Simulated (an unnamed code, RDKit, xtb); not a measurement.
# BGeNHCl2: a search for the lowest isomer, part 2 of 2

Only the formula BGeNHCl2 is given (odd number of electrons). Aim: find the structure of lowest free energy at 298.15 K, then its properties.

xtb, the unnamed code and PySCF; isolated molecules. The steps go on from the part before.

### 10 Energies at the top level

Single points at CCSD(T)/def2-SVP + MP2/def2-TZVPP - MP2/def2-SVP on the refined geometries decide the order.

c888ar, CCSD(T)/def2-SVP:

The input, input.yaml:

```yaml
crystal:
  periodic: [false, false, false]
  atoms:
    - {symbol: B, position_ang: [-0.885224, 2.553133, 0.087685]}
    - {symbol: Cl, position_ang: [-1.276678, 3.908873, -0.984181]}
    - {symbol: Cl, position_ang: [-1.066641, 2.777770, 1.828691]}
    - {symbol: Ge, position_ang: [0.040777, -0.259858, 0.422836]}
    - {symbol: N, position_ang: [-0.438601, 1.324933, -0.456053]}
    - {symbol: H, position_ang: [-0.375011, 1.320648, -1.475586]}
basis:
  gaussian: {orbitals: def2-SVP}
scf: {omitted_lower_state_checks: [cluster_reference]}
correlation: {method: ccsd_t, frozen_orbitals: {B: 1, H: 0, Cl: 5, Ge: 9, "N": 1}}
magnetization: {spin_polarized: true, initial_magnetization: 1}
```

Command:

```sh
$ dft run input.yaml --threads 2 --pin off --max-ram 4350MiB --events-out events.jsonl --progress --plain --runs-dir runs
```

The program printed, shortened:

```text
Warning: RAYON_NUM_THREADS=2 ignored (pool sized by the plan → 2); use --threads N
Functional definition: HF
  name "HF"
[...]
973 factors; integrals over basis functions are off by at most 1.4e-3 eV
[...]
mean field -83636.79654153 eV, -3073.5955818443 hartree, gradient 2.4e-6 eV, S^2 0.764680; 6 other end points of the search recorded, 0 dependent functions left out
21 core orbitals not correlated: weight in the atoms' cores, before any rotation towards them, 1.000 or more for the frozen orbitals, at most 0.000 for the correlated occupied ones
reference -83636.79654153 eV, -3073.5955818443 hartree; 19, 18 occupied and 61, 62 virtual orbitals, 973 factors
second order -19.03268212 eV of doubles, -0.00000000 eV of singles
cycle   1  -19.27290140 eV  change   -2.4e-1 eV  update   1.1e-1
[...]
cycle  10  -19.89505614 eV  change    2.1e-5 eV  update   2.1e-5
perturbative correction -0.59758796 eV, -0.0219609524 hartree
Total energy: -83657.28918562 eV, -3074.3486726244 hartree
Checks for a lower state left out: cluster_reference
```

Wall time 32 s (2 threads of Intel Xeon Platinum 8259CL at 2.50GHz (Skylake/Cascade Lake), shared host); peak memory 0.79 GiB.

### 11 c888ar at MP2/def2-TZVPP

The input, input.yaml:

```yaml
crystal:
  periodic: [false, false, false]
  atoms:
    - {symbol: B, position_ang: [-0.885224, 2.553133, 0.087685]}
    - {symbol: Cl, position_ang: [-1.276678, 3.908873, -0.984181]}
    - {symbol: Cl, position_ang: [-1.066641, 2.777770, 1.828691]}
    - {symbol: Ge, position_ang: [0.040777, -0.259858, 0.422836]}
    - {symbol: "N", position_ang: [-0.438601, 1.324933, -0.456053]}
    - {symbol: H, position_ang: [-0.375011, 1.320648, -1.475586]}
basis:
  gaussian:
    orbitals: def2-TZVPP
magnetization:
  spin_polarized: true
  initial_magnetization: 1
correlation:
  method: mp2
  frozen_orbitals: {B: 1, H: 0, Cl: 5, Ge: 9, "N": 1}
```

Command:

```sh
$ dft run input.yaml --threads 2 --pin off --max-ram 4350MiB --events-out events.jsonl --progress --plain --runs-dir runs
```

The program printed, shortened:

```text
Warning: RAYON_NUM_THREADS=2 ignored (pool sized by the plan → 2); use --threads N
[... 2 set-up lines as earlier in the session ...]
[...]
1296 factors; integrals over basis functions are off by at most 1.1e-3 eV
[...]
mean field -83654.94984669 eV, -3074.2627035044 hartree, gradient 4.7e-6 eV, S^2 0.768350; 6 other end points of the search recorded, 0 dependent functions left out
21 core orbitals not correlated: weight in the atoms' cores, before any rotation towards them, 1.000 or more for the frozen orbitals, at most 0.000 for the correlated occupied ones
reference -83654.94984669 eV, -3074.2627035044 hartree; 19, 18 occupied and 168, 169 virtual orbitals, 1296 factors
second order -23.98805404 eV of doubles, -0.00000000 eV of singles
Total energy: -83678.93790073 eV, -3075.1442482307 hartree
```

It took 29 s on 2 threads of Intel Xeon Platinum 8259CL at 2.50GHz (Skylake/Cascade Lake), shared host; peak memory 0.7 GiB.

### 12 c846d at CCSD(T)/def2-SVP

The input, input.yaml:

```yaml
crystal:
  periodic: [false, false, false]
  atoms:
    - {symbol: B, position_ang: [-0.835686, 2.274824, 0.440116]}
    - {symbol: Cl, position_ang: [-0.111494, 3.765698, -0.372050]}
    - {symbol: Cl, position_ang: [-1.548763, 2.446125, 2.034188]}
    - {symbol: Ge, position_ang: [0.193747, 1.681934, -2.027957]}
    - {symbol: N, position_ang: [-0.703802, 1.176476, -0.371442]}
    - {symbol: H, position_ang: [-1.038293, 0.253142, -0.110103]}
basis:
  gaussian:
    orbitals: def2-SVP
magnetization:
  spin_polarized: true
  initial_magnetization: 1
correlation:
  method: ccsd_t
  frozen_orbitals: {B: 1, H: 0, Cl: 5, Ge: 9, "N": 1}
scf:
  omitted_lower_state_checks: [cluster_reference]
```

Command:

```sh
$ dft run input.yaml --threads 2 --pin off --max-ram 4350MiB --events-out events.jsonl --progress --plain --runs-dir runs
```

The program printed, shortened:

```text
Warning: RAYON_NUM_THREADS=2 ignored (pool sized by the plan → 2); use --threads N
[... 2 set-up lines as earlier in the session ...]
[...]
974 factors; integrals over basis functions are off by at most 9.6e-4 eV
[...]
mean field -83636.40849682 eV, -3073.5813214644 hartree, gradient 2.0e-6 eV, S^2 0.765970; 4 other end points of the search recorded, 0 dependent functions left out
21 core orbitals not correlated: weight in the atoms' cores, before any rotation towards them, 1.000 or more for the frozen orbitals, at most 0.000 for the correlated occupied ones
reference -83636.40849682 eV, -3073.5813214644 hartree; 19, 18 occupied and 61, 62 virtual orbitals, 974 factors
second order -19.16854499 eV of doubles, -0.00000000 eV of singles
cycle   1  -19.38877078 eV  change   -2.2e-1 eV  update   1.1e-1
[...]
cycle  11  -20.01568117 eV  change   -3.6e-5 eV  update   2.4e-5
perturbative correction -0.62030069 eV, -0.0227956298 hartree
Total energy: -83657.04447868 eV, -3074.3396798100 hartree
Checks for a lower state left out: cluster_reference
```

Wall time 30 s (2 threads of Intel Xeon Platinum 8259CL at 2.50GHz (Skylake/Cascade Lake), shared host); peak memory 0.79 GiB.

### 13 The ranking

Energies in kcal/mol from c888ar; G adds the thermal terms to the CCSD(T)/def2-SVP + MP2/def2-TZVPP - MP2/def2-SVP energy.

```tsv
label	SMILES	spin	r2SCAN-D4/def2-SVP, relaxed	HF/def2-SVP	MP2/def2-SVP	CCSD(T)/def2-SVP + MP2/def2-TZVPP - MP2/def2-SVP	G	share at equilibrium	T1
c888ar	ClB(Cl)[NH][Ge]	doublet	0.0	0.0	0.0	0.0	0.0	100.0 %	0.013
c846d	ClB(Cl)[NH][Ge]	doublet	3.2	8.9	5.8	4.6	4.7	< 0.1 %	0.014
c255b	Cl[B]1[NH][Ge]1[Cl]	doublet	17.7	33.5	28.5	21.7	19.5	< 0.1 %	0.018
```

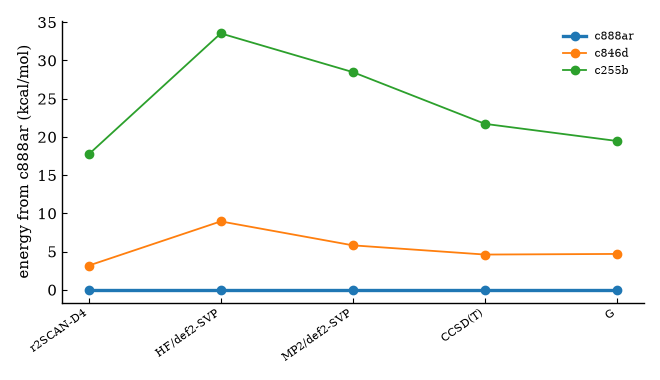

The finalists at each level, measured from c888ar.

Lowest found: c888ar, `ClB(Cl)[NH][Ge]`, a doublet of point group Cs. Bond lengths: B1–Cl2 1.772 Å, B1–Cl3 1.765 Å, B1–N5 1.415 Å, Ge4–N5 1.875 Å, N5–H6 1.022 Å. Angles: Cl2–B1–Cl3 118.5°, Cl2–B1–N5 120.1°, Cl3–B1–N5 121.5°, B1–N5–Ge4 129.4°, B1–N5–H6 114.0°, Ge4–N5–H6 116.6°.

```xyz
6

B    -0.8852    2.5531    0.0877
Cl   -1.2767    3.9089   -0.9842
Cl   -1.0666    2.7778    1.8287
Ge    0.0408   -0.2599    0.4228
N    -0.4386    1.3249   -0.4561
H    -0.3750    1.3206   -1.4756
```

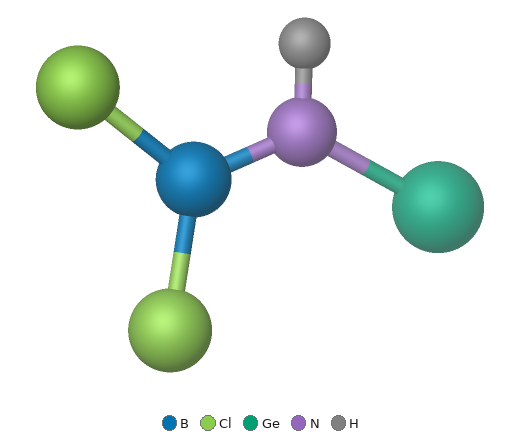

The lowest structure found, seen from a chosen angle (boron blue, chlorine green, germanium teal, nitrogen purple, hydrogen grey).

### 14 Density, orbitals and dipole (PBE0/def2-TZVPD)

The input, input.yaml:

```yaml
crystal:
  periodic: [false, false, false]
  atoms:
    - {symbol: B, position_ang: [-0.885224, 2.553133, 0.087685]}
    - {symbol: Cl, position_ang: [-1.276678, 3.908873, -0.984181]}
    - {symbol: Cl, position_ang: [-1.066641, 2.777770, 1.828691]}
    - {symbol: Ge, position_ang: [0.040777, -0.259858, 0.422836]}
    - {symbol: N, position_ang: [-0.438601, 1.324933, -0.456053]}
    - {symbol: H, position_ang: [-0.375011, 1.320648, -1.475586]}
basis:
  gaussian:
    orbitals: def2-TZVPD
magnetization:
  spin_polarized: true
  initial_magnetization: 1
hamiltonian:
  xc: pbe0
output: {forces: true, orbitals: {seedname: orbitals}}
```

Command:

```sh
$ dft run input.yaml --threads 2 --pin off --max-ram 4350MiB --events-out events.jsonl --progress --plain --runs-dir runs
```

The program printed, shortened:

```text
Warning: RAYON_NUM_THREADS=2 ignored (pool sized by the plan → 2); use --threads N
Functional definition: PBE0
  name "PBE0"
[...]
1437 factors; their error is unknown
[...]
mean field -83732.49245898 eV, -3077.1123419458 hartree, gradient 9.9e-6 eV, S^2 0.755139; 2 other end points of the search recorded, 0 dependent functions left out
[...]
reference -83732.49250853 eV, -3077.1123437666 hartree; 40, 39 occupied and 189, 190 virtual orbitals, 1437 factors
Total energy: -83732.49250853 eV, -3077.1123437666 hartree
Atom 0 at    -0.885224     2.553133     0.087685 Å, force     0.073216    -0.198584    -0.105361 eV/Å
Atom 1 at    -1.276678     3.908873    -0.984181 Å, force     0.039745    -0.144581     0.149353 eV/Å
Atom 2 at    -1.066641     2.777770     1.828691 Å, force     0.014519    -0.007256    -0.199632 eV/Å
Atom 3 at     0.040777    -0.259858     0.422836 Å, force    -0.025292     0.083764    -0.045221 eV/Å
Atom 4 at    -0.438601     1.324933    -0.456053 Å, force    -0.083583     0.277613    -0.163039 eV/Å
Atom 5 at    -0.375011     1.320648    -1.475586 Å, force    -0.018604    -0.010955     0.363901 eV/Å
Dipole moment:     0.126055    -0.339411    -0.193886 e Å
```

Wall time 32 s (2 threads of Intel Xeon Platinum 8259CL at 2.50GHz (Skylake/Cascade Lake), shared host); peak memory 1.1 GiB.

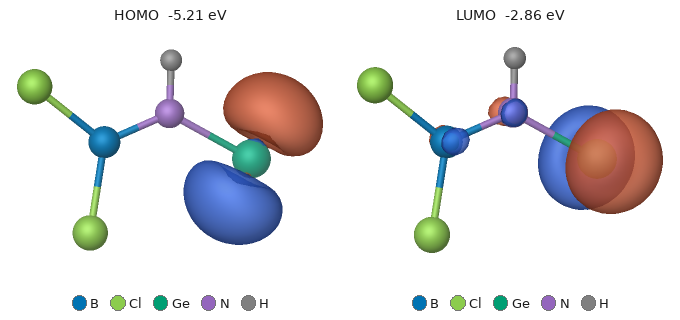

Frontier orbitals of this run (spin up), surfaces at ±0.2 Å^-3/2.

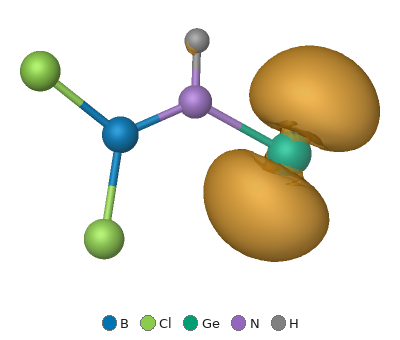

Spin density, surfaces at ±0.03 e/Å³.

### 15 Frequencies after a tight-binding relaxation (GFN2-xTB)

The input, start.xyz:

```xyz
6
c888ar
B     -0.885224     2.553133     0.087685
Cl    -1.276678     3.908873    -0.984181
Cl    -1.066641     2.777770     1.828691
Ge     0.040777    -0.259858     0.422836
N     -0.438601     1.324933    -0.456053
H     -0.375011     1.320648    -1.475586
```

Command:

```sh
$ xtb start.xyz --gfn 2 --ohess tight --uhf 1
```

The program printed, shortened:

```text
* xtb version 6.7.1
[...]
          :  # basis functions                  39          :
[...]
          :  # electrons                        27          :
[...]
          :  Hamiltonian                  GFN2-xTB          :
[...]
          :  net charge                          0          :
          :  unpaired electrons                  1          :
[...]
   *** convergence criteria satisfied after 25 iterations ***
[...]
   *** GEOMETRY OPTIMIZATION CONVERGED AFTER 13 ITERATIONS ***
[...]
   *** convergence criteria satisfied after 3 iterations ***
[...]
         ::                     SUMMARY                     ::
         :::::::::::::::::::::::::::::::::::::::::::::::::::::
         :: total energy             -15.783964345473 Eh    ::
         :: gradient norm              0.000116839929 Eh/a0 ::
         :: HOMO-LUMO gap              0.982794130670 eV    ::
         ::.................................................::
         :: SCC energy               -15.842784928483 Eh    ::
         :: -> isotropic ES            0.038725400084 Eh    ::
         :: -> anisotropic ES         -0.003617205702 Eh    ::
         :: -> anisotropic XC         -0.000002146479 Eh    ::
         :: -> dispersion             -0.005462027468 Eh    ::
         :: repulsion energy           0.058820583009 Eh    ::
         :: add. restraining           0.000000000000 Eh    ::
         :: total charge               0.000000000000 e     ::
         :::::::::::::::::::::::::::::::::::::::::::::::::::::
[...]
        14        1.0000           -0.2717947              -7.3959 (HOMO)
        15                         -0.2356776              -6.4131 (LUMO)
[...]
     #   Z          covCN         q      C6AA      α(0)
     1   5 B        2.657     0.412    15.803     6.694
     2  17 Cl       0.874    -0.270   107.727    15.878
     3  17 Cl       1.658    -0.130   103.246    15.546
     4  32 Ge       1.702     0.217   251.799    33.177
     5   7 N        2.600    -0.389    30.089     8.147
     6   1 H        0.860     0.161     1.328     1.805
[...]
          | TOTAL ENERGY              -15.783964345519 Eh   |
          | TOTAL ENTHALPY            -15.755299749992 Eh   |
          | TOTAL FREE ENERGY         -15.794441324352 Eh   |
          | GRADIENT NORM               0.000116877124 Eh/α |
[...]
```

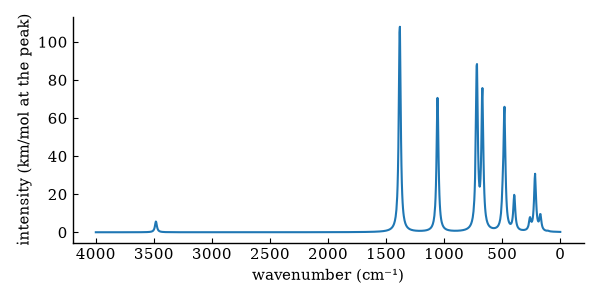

Harmonic infrared spectrum, unscaled, lines broadened by 10 cm⁻¹.

### 16 The cation at the same geometry (PBE0/def2-TZVPD)

The input, input.yaml:

```yaml
crystal:
  periodic: [false, false, false]
  atoms:
    - {symbol: B, position_ang: [-0.885224, 2.553133, 0.087685]}
    - {symbol: Cl, position_ang: [-1.276678, 3.908873, -0.984181]}
    - {symbol: Cl, position_ang: [-1.066641, 2.777770, 1.828691]}
    - {symbol: Ge, position_ang: [0.040777, -0.259858, 0.422836]}
    - {symbol: "N", position_ang: [-0.438601, 1.324933, -0.456053]}
    - {symbol: H, position_ang: [-0.375011, 1.320648, -1.475586]}
basis:
  gaussian: {orbitals: def2-TZVPD}
total_charge: 1
hamiltonian: {xc: pbe0}
```

Command:

```sh
$ dft run input.yaml --threads 2 --pin off --max-ram 4350MiB --events-out events.jsonl --progress --plain --runs-dir runs
```

The program printed:

```text
Warning: RAYON_NUM_THREADS=2 ignored (pool sized by the plan → 2); use --threads N
[... 2 set-up lines as earlier in the session ...]
  parameter a = 0.25
  parameter kappa = 0.804
  parameter beta = 0.06672455060314922
  exchange = (1 - a)*pbe_x(kappa = kappa, mu = beta*pi^2/3) + a*exact_x
  correlation = pbe_c(beta = beta)
1437 factors; their error is unknown
mean field evaluation 1: about -83709.2112 eV, gradient 8.6e1 eV
mean field evaluation 2: about -83577.6351 eV, gradient 2.0e2 eV
mean field evaluation 4: about -83724.4496 eV, gradient 1.5e1 eV
mean field evaluation 8: about -83724.8764 eV, gradient 1.5e-1 eV
mean field evaluation 16: about -83725.1714 eV, gradient 2.1e-4 eV
mean field -83725.17141269 eV, -3076.8432984570 hartree, gradient 5.4e-5 eV, S^2 0.000000; 0 other end points of the search recorded, 0 dependent functions left out
reference -83725.17146114 eV, -3076.8433002375 hartree; 39, 39 occupied and 190, 190 virtual orbitals, 1437 factors
Total energy: -83725.17146114 eV, -3076.8433002375 hartree
```

Wall time 6.6 s (2 threads of Intel Xeon Platinum 8259CL at 2.50GHz (Skylake/Cascade Lake), shared host); peak memory 0.62 GiB.

Difference from the parent: 7.32 eV. Only this spin of the product was run; a higher spin can lie lower.

### 17 The anion at the same geometry (PBE0/def2-TZVPD)

input.yaml: that of step 16 with these lines changed.

```diff
@@ -11,3 +11,4 @@
   gaussian: {orbitals: def2-TZVPD}
-total_charge: 1
-hamiltonian: {xc: pbe0}
+total_charge: -1
+hamiltonian: {xc: {name: PBE0}}
+scf: {lower_state_search: "off"}
```

Command:

```sh
$ dft run input.yaml --threads 2 --pin off --max-ram 4350MiB --events-out events.jsonl --progress --plain --runs-dir runs
```

The program printed, shortened:

```text
Warning: RAYON_NUM_THREADS=2 ignored (pool sized by the plan → 2); use --threads N
[... 2 set-up lines as earlier in the session ...]
[...]
1437 factors; their error is unknown
[...]
mean field -83732.73767956 eV, -3077.1213536359 hartree, gradient 2.3e-6 eV, S^2 0.000000; 0 other end points of the search recorded, 0 dependent functions left out
reference -83732.73771619 eV, -3077.1213549819 hartree; 40, 40 occupied and 189, 189 virtual orbitals, 1437 factors
Total energy: -83732.73771619 eV, -3077.1213549819 hartree
Checks for a lower state left out: stability, starts, cluster_reference, orbital_swaps, neighbouring_geometries, increment
```

It took 6.6 s on 2 threads of Intel Xeon Platinum 8259CL at 2.50GHz (Skylake/Cascade Lake), shared host; peak memory 0.62 GiB.

Parent less the species with the added electron: 0.25 eV.

### 18 The quartet at the same geometry (PBE0/def2-TZVPD)

input.yaml: that of step 17 with these lines changed.

```diff
@@ -11,4 +11,3 @@
   gaussian: {orbitals: def2-TZVPD}
-total_charge: -1
-hamiltonian: {xc: {name: PBE0}}
-scf: {lower_state_search: "off"}
+magnetization: {spin_polarized: true, initial_magnetization: 3}
+hamiltonian: {xc: pbe0}
```

Command:

```sh
$ dft run input.yaml --threads 2 --pin off --max-ram 4350MiB --events-out events.jsonl --progress --plain --runs-dir runs
```

The program printed, shortened:

```text
Warning: RAYON_NUM_THREADS=2 ignored (pool sized by the plan → 2); use --threads N
[... 7 set-up lines as earlier in the session ...]
1437 factors; their error is unknown
mean field evaluation 1: about -83717.6809 eV, gradient 4.6e1 eV
mean field evaluation 2: about -83681.6469 eV, gradient 9.0e1 eV
mean field evaluation 4: about -83722.5572 eV, gradient 2.4e1 eV
mean field evaluation 8: about -83728.7981 eV, gradient 7.1e-1 eV
mean field evaluation 16: about -83729.0989 eV, gradient 3.1e-3 eV
mean field -83729.09890747 eV, -3076.9876312280 hartree, gradient 5.1e-5 eV, S^2 3.752544; 2 other end points of the search recorded, 0 dependent functions left out
reference -83729.09895776 eV, -3076.9876330760 hartree; 41, 38 occupied and 188, 191 virtual orbitals, 1437 factors
Total energy: -83729.09895776 eV, -3076.9876330760 hartree
```

It took 20 s on 2 threads of Intel Xeon Platinum 8259CL at 2.50GHz (Skylake/Cascade Lake), shared host; peak memory 1 GiB.

It lies 3.39 eV above the doublet.

### 19 What came out

What follows sums up all 2 parts.

| quantity | value |
| --- | --- |
| lowest structure found | ClB(Cl)[NH][Ge], doublet, Cs |
| next finalist | ClB(Cl)[NH][Ge], doublet, 4.7 kcal/mol higher in G |
| share at equilibrium, among the finalists | 100.0 % |
| funnel | 99 starts, 31 minima at GFN2-xTB, 16 screening runs, 2 rescued, 3 relaxed, 3 ranked |
| harmonic wavenumbers, lowest and highest (r2SCAN-D4/def2-SVP) | 81 and 3538 cm⁻¹ |
| rotational constants, same geometry | 0.115, 0.02997, 0.02377 cm⁻¹ |
| dipole moment (PBE0/def2-TZVPD) | 1.97 D |
| HOMO energy (highest over α and β) (PBE0/def2-TZVPD) | -5.21 eV |
| LUMO energy (lowest over α and β) (PBE0/def2-TZVPD) | -2.86 eV |
| vertical ionisation energy (to the singlet cation) | 7.32 eV |
| vertical electron affinity | 0.25 eV |
| vertical quartet less doublet | +3.39 eV |

**Reading.** The search ends on `ClB(Cl)[NH][Ge]`. The next finalist is drawn with the same bonds. r2SCAN-D4/def2-SVP, relaxed, HF/def2-SVP and MP2/def2-SVP already put its bonding pattern lowest among the structures in one piece. The search is not exhaustive (a finite list of starts, one conformer a finalist), so a lower isomer can't be ruled out. Patterns outside the rules of the enumeration were met only by chance.
